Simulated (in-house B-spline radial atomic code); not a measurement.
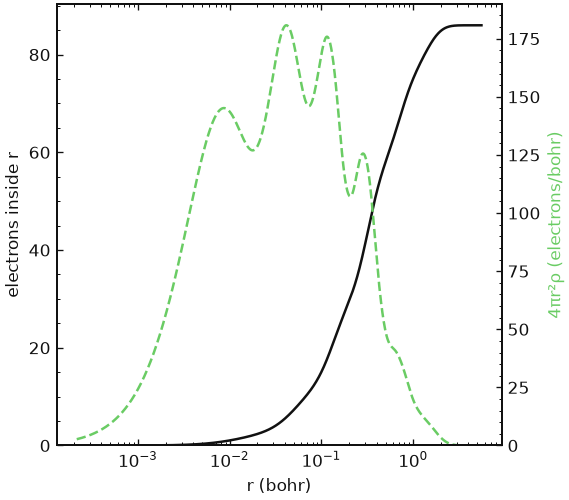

System: the neptunium ion Np⁷⁺, configuration [Xe] 4f13 5d10 5f1 6s2 6p6 (4f5/2: 5, 4f7/2: 8, 5f7/2: 1). All numbers are computed, not measured: Dirac-Hartree-Fock, average of configuration, Fermi nucleus, basis-set limit (an in-house B-spline radial code).

The plot shows the number of electrons inside radius r (solid) and the radial density 4πr²ρ (dashed).

Read the plot.

Answer. The count levels off at 86 electrons. Half of them lie within 0.314 bohr, 90 % within 1.14 bohr and 99 % within 2.10 bohr. The radial density has minima at 0.018, 0.073 and 0.21 bohr, where the count stands at 2.1, 10.9 and 30.2; these part the shells that the density resolves.

The run behind this needed 2.2 s on one thread (processor not recorded).
